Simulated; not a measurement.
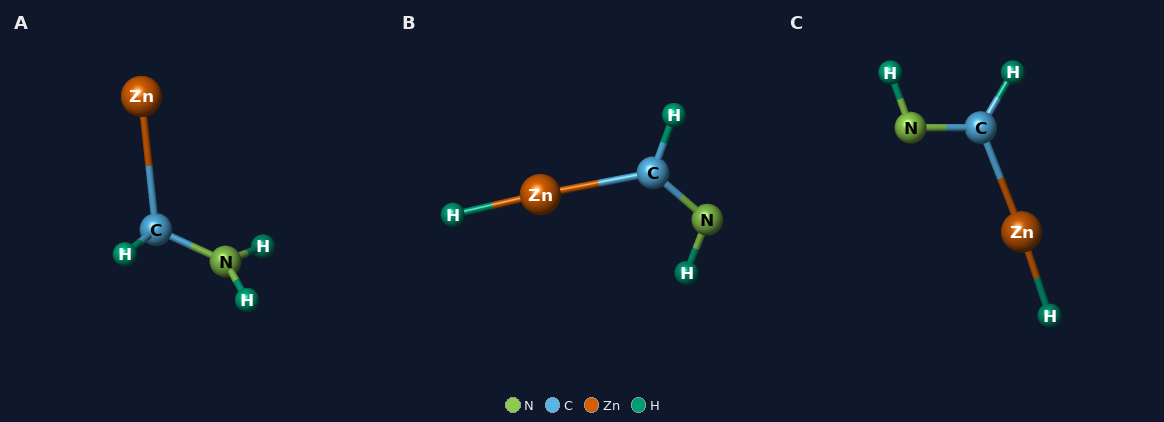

3 stationary structures of one formula. Geometries: PBE0-D4/def2-TZVP. Electronic energies: PBE-D4/def2-TZVPP, without zero-point energy. No frequency run is at hand to confirm each as a minimum.

### Which structure is the most stable?

C is lowest (Cs); B lies 0.2 kcal/mol above it (Cs), A lies 14.3 kcal/mol above it (C1).

Run times: 3 timed runs behind this (PBE-D4/def2-TZVPP; inputs of 6 atoms) took 2 to 2.2 s of wall time each, on 2 threads of Arm Neoverse V1. The hosts were shared, and the program was a development build.
